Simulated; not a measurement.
# Sensitivity of the G0W0 gap of SnSO (1T monolayer (Janus))

A base run on SnSO (1T monolayer (Janus)), then changed inputs.

Main program and level: unnamed code; G0W0 on PBE, plane waves, PAW; PAW set soft_1.

In doubt: GW ran without a cut-off Coulomb interaction for the vacuum (step 4), so the values of those runs are not to be relied on.

## (1) The structure

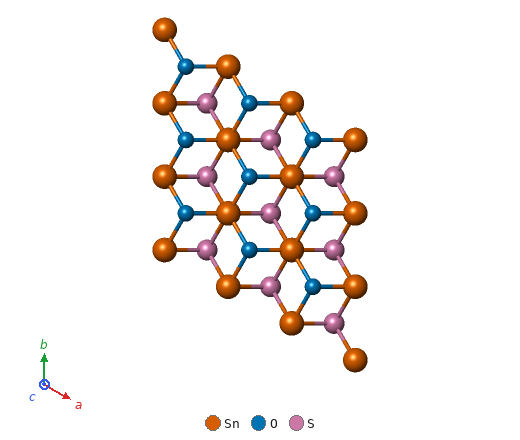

The cell as given, from above (tin orange, oxygen blue, sulfur pink). 3×3×1 cells are drawn. Some periodic images of atoms are drawn too.

The cell holds 3 atoms: 1 Sn, 1 O and 1 S. Cell: a = 3.463 Å, b = 3.463 Å, c = 28.200 Å, α = 90.0°, β = 90.0°, γ = 120.0°. Vacuum lies along c.

The structure was relaxed with PBE. The runs that relaxed it are not among those shown. The Coulomb interaction is cut off across the vacuum.

## (2) The base run: 3×3×1 mesh, 263 empty bands, screening to 54 eV, PAW set soft_1 files

G0W0 replaces the xc potential by the self-energy, built once from these orbitals. Only a window of levels is corrected, while the sums run over the empty bands that the input names. This step takes PAW set soft_1 files.

input.yaml

```yaml
crystal:
  lattice:
    - [3.4627542036, 0.0, 0.0]
    - [-1.7313771018, 2.9988331074, 0.0]
    - [0.0, 0.0, 28.2]
  atoms:
    - { symbol: Sn, position: [0.0, 0.0, 0.5105366103] }
    - { symbol: O, position: [0.3333333333, 0.6666666667, 0.5439475184] }
    - { symbol: S, position: [0.6666666667, 0.3333333333, 0.4560524816] }
  periodic: [true, true, false]
kpoints:
  mp_grid: { grid: [3, 3, 1] }
hamiltonian:
  xc: pbe
  pseudopotentials: { kind: paw, paw: { folder: soft_1 } }
scf:
  occupations: { method: fixed }
gw:
  n_empty_bands: 263
  ecut_chi: 54.0
  qp_bands: [v2, c2]
  qp_kpoints: band_edges
  screening: { model: contour_deformation }
```

The run is started by

```bash
dft run input.yaml --threads 4 --pin off --max-ram 17510MiB --backend cpu --events-out ev --progress --plain --runs-dir out
```

Numbers of over 12 decimals in the logs are rounded to 6 here.

The log of the run:

```text
Engine: dft, aarch64-unknown-linux-gnu
Pseudopotentials: kind: paw
Pseudopotential: Sn, paw, valence charge 14, recommended cutoff 420 eV (normal), soft_1/Sn.paw
Pseudopotential: O, paw, valence charge 6, recommended cutoff 420 eV (normal), soft_1/O.paw
Pseudopotential: S, paw, valence charge 6, recommended cutoff 420 eV (normal), soft_1/S.paw
Functional definition: PBE
  parameter kappa = 0.804
  parameter beta = 0.066725
  exchange = pbe_x(kappa = kappa, mu = beta*pi^2/3)
  correlation = pbe_c(beta = beta)
Crystal: 3 atoms, lattice volume = 292.835 Å³
Basis set: ecut = 420 eV, 5741 PW (Γ)
Bands: 17, of which v1, the nominal top of the filled ones, is band 13 counted from 1 (12 counted from 0)
Symmetry: 6 space group operations
Space group: P3m1 (ITA 156), of the structure as read, at distance tolerance 6.6e-5 Å
k-points: 3 of 9 (time reversal used)
Non-local potential: Sn, projectors of the file, l = 0: 2, l = 1: 2, l = 2: 2, l = 3: 1
Non-local potential: O, projectors of the file, l = 0: 2, l = 1: 2, l = 2: 1
Non-local potential: S, projectors of the file, l = 0: 2, l = 1: 2, l = 2: 1
PAW form: soft (Blöchl's): semilocal exchange-correlation on the pseudo side does not see the compensation charge
PAW one-centre angular grid: Sn, 590 points (default); XC on 64 Gauss nodes
PAW one-centre angular grid: O, 110 points (default); XC on 64 Gauss nodes
PAW one-centre angular grid: S, 110 points (default); XC on 64 Gauss nodes
Initial density: superposition of atomic densities (neutral atoms: chi_scale 0, normalization atom)
Initial wavefunctions: pseudopotential atomic-orbital guess
Functional: x = pbe(κ = 0.804, μ = 0.219515), c = pbe(β = 0.066725)
SCF iter   1: F=—  HF=-7495.353726 eV  |F-HF|=—  |Δ(HF+E_count)|=         —  Δρ=4.71e-2  dr2=7.60e0  ethr=3.10e-3  ⟨swp⟩=7.7  Hψ=313  notcnv=0  defer=5
preconditioner: auto → none  [insulator: Δε(μ)=1.372 eV  Ē_g=17.096 eV  n_scr=16 (ndim 8)  ℏωp=11.1 eV  f_vac=0.778  ε∞_Penn≈1.4]
SCF iter   2: F=—  HF=-7495.027401 eV  |F-HF|=—  |Δ(HF+E_count)|=   3.26e-1  Δρ=5.60e-2  dr2=1.20e1  ethr=3.10e-3  ⟨swp⟩=6.0  Hψ=209  notcnv=0  defer=6
SCF iter   3: F=—  HF=-7493.791618 eV  |F-HF|=—  |Δ(HF+E_count)|=    1.24e0  Δρ=1.49e-2  dr2=3.44e0  ethr=3.10e-3  ⟨swp⟩=6.0  Hψ=184  notcnv=0  defer=5
SCF iter   4: F=—  HF=-7493.389256 eV  |F-HF|=—  |Δ(HF+E_count)|=   4.02e-1  Δρ=8.08e-3  dr2=2.09e-1  ethr=3.10e-3  ⟨swp⟩=4.3  Hψ=109  notcnv=0  defer=6
SCF iter   5: F=—  HF=-7493.360152 eV  |F-HF|=—  |Δ(HF+E_count)|=   2.91e-2  Δρ=3.12e-3  dr2=1.78e-2  ethr=8.05e-4  ⟨swp⟩=3.3  Hψ=114  notcnv=0  defer=6
SCF iter   6: F=—  HF=-7493.358550 eV  |F-HF|=—  |Δ(HF+E_count)|=   1.60e-3  Δρ=8.51e-4  dr2=3.08e-3  ethr=6.83e-5  ⟨swp⟩=3.7  Hψ=108  notcnv=0  defer=6
[...]
NSCF: frozen V_eff on 3 k-points
G₀W₀ screening: q 1/3
[... further progress lines ...]
NSCF: frozen V_eff on 1 k-points
SCF converged after 10 iterations
Free energy (F): -7493.358181 eV
Harris-Foulkes:  -7493.358181 eV  (|F-HF|=1.53e-8)
Internal energy: -7493.358181 eV  (E = F + TS)
E sigma→0 (E₀):  -7493.358181 eV
Fermi energy:    -6.305449 eV
--- Per-component energies (eV) ---
  E_band       = -472.976343
  E_kinetic    = 442.170041
  E_local      = -36290.578029  (includes V_loc(G=0)·N_el)
  E_nonlocal   = 231.807418
  E_hartree    = 17888.206776
  E_xc         = -285.068475
  E_vxc        = -252.810553  (∫ρ·V_xc dr)
  E_paw        = -5143.215611  (= ΣΔE_a)
  E_vpaw       = -379.987016  (= ΣTr[D̂ρ^β])
  E_aug_tail   = 0.001017  (compensation charges beyond the density's cutoff)
  E_ewald      = 15663.318683
  E_smearing   = -0.000000  (= −TS)
  E_closure    = -0.000000  (closes the sum)
  Σ components = -7493.358181   (vs F -7493.358181, Δ=0.00e0)
--- Band table (eV) ---
  k-point 0: bands = [... 9 lower, -8.9353, -7.9096, -6.3054, -6.3054, -5.4762, -1.7322 (-1.7322°), -0.4360, -0.1984]
  k-point 1: bands = [... 9 lower, -9.7433, -8.7772, -7.5465, -6.8573, -4.0961, -1.7622, 0.2257, 1.2749]
  k-point 2: bands = [... 9 lower, -10.3341, -9.9484, -7.7361, -7.3199, -3.3812, -0.2971, 0.5980, 0.8278]
  ° read free of the cell's end (the report's vacuum.weakly_bound_levels)
--- G₀W₀: contour deformation, 7 samples at zero and on the imaginary axis and 1 off it, 9 q-points, 263 empty bands' worth ---
  eigenvalues of the whole cell's RPA ε∞ on this k-mesh (on a slab, of 1 + 4πα/V) = 1.1340, 3.3934, 3.3934; static W/v taken at q = 0 is 0.502696
  gw.qp_kpoints: band_edges: 2 of 3 stored k-points solved, in 1 pass; an edge of the gap read off the rows below is read off those points alone
    valence top: of the k-points left out ik 2 came nearest to being solved in a further pass, in band 13 (counted from 1, as in the quasiparticle table): it holds the edge there only if its correction is more favourable than any solved in that band by at least 0.991 eV; those differ by 0.024 eV
    conduction bottom: of the k-points left out ik 2 came nearest to being solved in a further pass, in band 14 (counted from 1, as in the quasiparticle table): it holds the edge there only if its correction is more favourable than any solved in that band by at least 2.095 eV; those differ by 0.236 eV
  `?` marks the rows in doubt; gw_qp.tsv's column doubts and the gw_qp event give each row's grounds
    ik  band        ε_KS         Σx   Σc(E_QP)       V_xc       Z   E_QP_lin       E_QP  E_QP is
     0    12     -6.3054   -19.1533     2.6554   -16.2218  0.6476    -6.5953    -6.5815  root
     0    13     -6.3054   -19.1533     2.6554   -16.2218  0.6476    -6.5953    -6.5815  root
     0    14     -5.4762   -10.5102    -3.1601   -14.1123  0.6835    -4.9894    -5.0341  root
     0    15     -1.7322    -8.9585    -4.2565   -13.8138  0.6819    -1.0177    -1.1334  root ?
     1    12     -7.5465   -22.0144     4.0923   -17.6683  0.6257    -7.8079    -7.8002  root
     1    13     -6.8573   -19.7869     2.9205   -16.6142  0.6400    -7.1202    -7.1095  root
     1    14     -4.0961   -12.3835    -3.6279   -16.6897  0.6686    -3.2310    -3.4178  root ?
     1    15     -1.7622    -7.8773    -4.1169   -12.5318  0.6858    -1.1455    -1.2245  root
```

Run time: 21 s. Hardware: 4 threads of Arm Neoverse V1, shared host; peak memory 1.6 GiB; 77 s of CPU time.

The column dr2 measures how far the density is from self-consistency, as an energy; F and HF (Harris–Foulkes) agree once it is small.

Numbers from this step:

| Quantity | Value |
| --- | --- |
| bands summed | 276 |
| plane waves in the screening matrix | 261 |
| q-points in the mesh | 9 |
| G0W0 gap on the mesh | 1.547 eV |
| k of the valence top | 0, 0, 0 |
| k of the conduction bottom | 0, 0, 0 |
| starting gap on the mesh | 0.8293 eV |
| Z at the valence top | 0.6476 |
| Z at the conduction bottom | 0.6835 |
| least direct G0W0 gap on the computed points | 1.547 eV |

The gap on the mesh goes from 0.83 eV to 1.55 eV, a correction of +0.72 eV. Between the two edge states, bare exchange in place of the xc potential would open the gap by 6.53 eV, and correlation takes back 5.82 eV.

## (3) Variant: taller cell

The cell differs from the one that the last finished run ended in (c 28.200 → 40.200 Å).

input.yaml, the sections that differ from step 2:

```yaml
crystal:
  lattice:
    - [3.4627542036, 0.0, 0.0]
    - [-1.7313771018, 2.9988331074, 0.0]
    - [0.0, 0.0, 40.2]
  atoms:
    - { symbol: Sn, position: [0.0, 0.0, 0.5073913535] }
    - { symbol: O, position: [0.3333333333, 0.6666666667, 0.5308288562] }
    - { symbol: S, position: [0.6666666667, 0.3333333333, 0.4691711438] }
  periodic: [true, true, false]
gw:
  n_empty_bands: 376
  ecut_chi: 54.0
  qp_bands: [v2, c2]
  qp_kpoints: band_edges
  screening: { model: contour_deformation }
# kpoints, hamiltonian, scf: as in step 2
```

The log of the run:

```text
[...]
Crystal: 3 atoms, lattice volume = 417.446 Å³
Basis set: ecut = 420 eV, 8145 PW (Γ)
Bands: 17, of which v1, the nominal top of the filled ones, is band 13 counted from 1 (12 counted from 0)
[... 1 set-up line left out ...]
[...]
k-points: 3 of 9 (time reversal used)
[...]
SCF iter   1: F=—  HF=-7495.353241 eV  |F-HF|=—  |Δ(HF+E_count)|=         —  Δρ=3.94e-2  dr2=7.60e0  ethr=3.10e-3  ⟨swp⟩=8.0  Hψ=320  notcnv=0  defer=6
[...]
SCF iter  10: F=-7493.358104 eV  HF=-7493.358104 eV  |F-HF|=2.61e-8  |Δ(HF+E_count)|=   3.57e-7  Δρ=1.95e-6  dr2=3.40e-8  ethr=3.85e-10  ⟨swp⟩=22.0  Hψ=395  notcnv=0
SCF 1 converged in 10 iterations: F = -7493.358104 eV  dr2 = 3.40e-8
[...]
NSCF: frozen V_eff on 3 k-points
G₀W₀ screening: q 1/3
[... further progress lines ...]
[...]
SCF converged after 10 iterations
Free energy (F): -7493.358104 eV
[...]
Internal energy: -7493.358104 eV  (E = F + TS)
E sigma→0 (E₀):  -7493.358104 eV
Fermi energy:    -6.305465 eV
[...]
--- Band table (eV) ---
  k-point 0: bands = [... 9 lower, -8.9353, -7.9096, -6.3055, -6.3055, -5.4762, -1.7322 (-1.7322°), -0.4433, -0.2137]
  k-point 1: bands = [... 9 lower, -9.7433, -8.7772, -7.5465, -6.8573, -4.0961, -1.7622, 0.2257, 1.2734]
  k-point 2: bands = [... 9 lower, -10.3341, -9.9484, -7.7362, -7.3199, -3.3813, -0.2971, 0.5979, 0.8277]
  ° read free of the cell's end (the report's vacuum.weakly_bound_levels)
[...]
0    12     -6.3055   -19.1533     2.6538   -16.2218  0.6476    -6.5971    -6.5832  root
     0    13     -6.3055   -19.1533     2.6538   -16.2218  0.6476    -6.5971    -6.5832  root
     0    14     -5.4762   -10.5102    -3.1623   -14.1123  0.6835    -4.9923    -5.0364  root
     0    15     -1.7322    -8.9583    -4.2574   -13.8135  0.6818    -1.0193    -1.1344  root ?
     1    12     -7.5465   -22.0144     4.0905   -17.6682  0.6257    -7.8100    -7.8022  root
     1    13     -6.8573   -19.7869     2.9186   -16.6142  0.6399    -7.1224    -7.1114  root
     1    14     -4.0961   -12.3835    -3.6298   -16.6897  0.6686    -3.2351    -3.4197  root ?
     1    15     -1.7622    -7.8773    -4.1184   -12.5318  0.6858    -1.1477    -1.2261  root
```

Run time: 57 s. Hardware: 4 threads; peak memory 2.7 GiB.

The G0W0 gap on the mesh is 1.547 eV.

Against the base:

| setting | base | variant |
| --- | --- | --- |
| empty bands | 263 | 376 |
| cell height (Å) | 28.2 | 40.2 |

| quantity | variant | base |
| --- | --- | --- |
| starting gap on the mesh | 0.829 | 0.829 |
| G0W0 gap on the mesh | 1.547 | 1.547 |
| least direct G0W0 gap on the computed points | 1.547 | 1.547 |
| Z at the valence top | 0.648 | 0.648 |
| Z at the conduction bottom | 0.683 | 0.684 |

## (4) Variant: repeated sheets, Coulomb interaction not cut

The cell differs from the one that the last finished run ended in (c 40.200 → 18.500 Å).

input.yaml, the sections that differ from step 3:

```yaml
crystal:
  lattice:
    - [3.4627542036, 0.0, 0.0]
    - [-1.7313771018, 2.9988331074, 0.0]
    - [0.0, 0.0, 18.5]
  atoms:
    - { symbol: Sn, position: [0.0, 0.0, 0.5160612113] }
    - { symbol: O, position: [0.3333333333, 0.6666666667, 0.5669902713] }
    - { symbol: S, position: [0.6666666667, 0.3333333333, 0.4330097287] }
  periodic: [true, true, true]
gw:
  n_empty_bands: 173
  ecut_chi: 54.0
  qp_bands: [v2, c2]
  qp_kpoints: band_edges
  screening: { model: contour_deformation }
# kpoints, hamiltonian, scf: as in step 3
```

The log of the run:

```text
[...]
Crystal: 3 atoms, lattice volume = 192.108 Å³
Basis set: ecut = 420 eV, 3763 PW (Γ)
Bands: 17, of which v1, the nominal top of the filled ones, is band 13 counted from 1 (12 counted from 0)
[... 1 set-up line left out ...]
[...]
k-points: 3 of 9 (time reversal used)
[...]
SCF iter   1: F=—  HF=-7495.356611 eV  |F-HF|=—  |Δ(HF+E_count)|=         —  Δρ=5.81e-2  dr2=7.56e0  ethr=3.10e-3  ⟨swp⟩=6.7  Hψ=291  notcnv=0  defer=6
[...]
SCF iter  10: F=-7493.358130 eV  HF=-7493.358130 eV  |F-HF|=1.50e-8  |Δ(HF+E_count)|=   1.31e-8  Δρ=2.38e-6  dr2=2.10e-8  ethr=3.85e-10  ⟨swp⟩=9.0  Hψ=278  notcnv=0
SCF 1 converged in 10 iterations: F = -7493.358130 eV  dr2 = 2.10e-8
[...]
G₀W₀ screening: q 1/3
[... further progress lines ...]
[...]
SCF converged after 10 iterations
Free energy (F): -7493.358130 eV
[...]
Internal energy: -7493.358130 eV  (E = F + TS)
E sigma→0 (E₀):  -7493.358130 eV
Fermi energy:    -2.412317 eV
[...]
--- Band table (eV) ---
  k-point 0: bands = [... 9 lower, -5.0449, -4.0194, -2.4123, -2.4123, -1.5843, 2.1608, 3.5010, 3.6153]
  k-point 1: bands = [... 9 lower, -5.8524, -4.8852, -3.6547, -2.9645, -0.2043, 2.1296, 4.1223, 5.1740]
  k-point 2: bands = [... 9 lower, -6.4423, -6.0565, -3.8450, -3.4269, 0.5109, 3.5961, 4.4883, 4.7204]
[...]
0    12     -2.4123   -19.1882     2.7303   -16.2218  0.6491    -2.6576    -2.6485  root
     0    13     -2.4123   -19.1882     2.7303   -16.2218  0.6491    -2.6576    -2.6485  root
     0    14     -1.5843   -10.3939    -3.2448   -14.1124  0.6848    -1.0586    -1.1106  root
     0    15      2.1608    -8.9541    -4.2813   -13.8252  0.6833     2.8544     2.7506  root ?
     1    12     -3.6547   -22.0971     4.1888   -17.6638  0.6267    -3.9056    -3.8993  root
     1    13     -2.9645   -19.8349     3.0020   -16.6132  0.6414    -3.1915    -3.1841  root
     1    14     -0.2043   -12.3262    -3.6764   -16.6893  0.6700     0.6678     0.4823  root ?
     1    15      2.1296    -7.8329    -4.1603   -12.5310  0.6871     2.7425     2.6674  root
```

Wall time 7.7 s (4 threads); peak memory 0.86 GiB.

Against the base:

| setting | base | variant |
| --- | --- | --- |
| empty bands | 263 | 173 |
| cell height (Å) | 28.2 | 18.5 |
| Coulomb cut-off | across the vacuum | none |

| quantity | variant | base |
| --- | --- | --- |
| starting gap on the mesh | 0.828 | 0.829 |
| G0W0 gap on the mesh | 1.538 | 1.547 |
| least direct G0W0 gap on the computed points | 1.538 | 1.547 |
| Z at the valence top | 0.649 | 0.648 |
| Z at the conduction bottom | 0.685 | 0.684 |

## (5) Outcome

```
base                                         : 1.55 eV, 21 s
taller cell                                  : 1.55 eV, 57 s
repeated sheets, Coulomb interaction not cut : 1.54 eV, 7.7 s
```

What this shows: Taller cell: the gap moves by −0.001 eV and the time by a factor of 2.7. The variant differs from the base in empty bands and cell height together, so the change can't be laid to one of them. Repeated sheets, Coulomb interaction not cut: the gap moves by −0.01 eV and the time by a factor of 0.36; such settings are too crude to quote. The variant differs from the base in empty bands, cell height and Coulomb cut-off together, so the change can't be laid to one of them. All runs here use a coarse mesh and modest cutoffs; they test settings and are not final values. Mesh or cutoff lie under what a gap needs, so these runs test behaviour and cost; their gaps are not to be quoted. The mesh in the plane is coarse for a sheet; gap and any exciton binding can still move on denser ones. The many-body steps are scalar-relativistic: spin-orbit coupling is not in them.

[Paths, hosts, dates, memory and timing lines, banners, echoed tables and standing remarks are left out of the program output.]

[Logs are printed without paths, hosts, clocks, repeated set-up lines and the standing remarks that a program may print on its own settings, such as how far it seeks lower states.]

[Runs of the session that timed out or met a known fault of the program may be left out.]

[Cells called generated may have been cut or substituted from an entry of the Crystallography Open Database or the Materials Project.]

[Hosts, paths, dates, database ids (printed as entryN), source tags and the programs' standing remarks are cut or masked in the printed files.]
